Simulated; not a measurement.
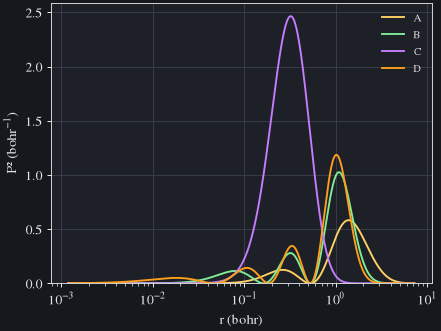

The molybdenum ion Mo⁺; electrons: [Kr] 4d5 (high spin). Level of theory: non-relativistic Kohn-Sham, exchange-only B88, spin-polarised, spherical densities, point nucleus. Computed with the in-house radial solver.

```
Z 42
configuration [Kr] 4d5
relativity non-relativistic
functional b88,
spin polarised
nucleus point
```

The plot shows the radial probability densities P² of 4p up, 4d up, 3d up and 4s up.

**Which curve belongs to which orbital?**

A is 4d up; B is 4p up; C is 3d up; D is 4s up. 3d up: outer maximum at 0.322 bohr, ⟨r⟩ = 0.415 bohr, 0 nodes, eigenvalue −229.7 eV; 4s up: outer maximum at 1.02 bohr, ⟨r⟩ = 1.14 bohr, 3 nodes, eigenvalue −67.4 eV; 4p up: outer maximum at 1.09 bohr, ⟨r⟩ = 1.26 bohr, 2 nodes, eigenvalue −44.5 eV; 4d up: outer maximum at 1.38 bohr, ⟨r⟩ = 1.87 bohr, 1 node, eigenvalue −10.9 eV.

Timing: the run behind this needed 0.36 s (wall time) on one thread (processor not recorded).
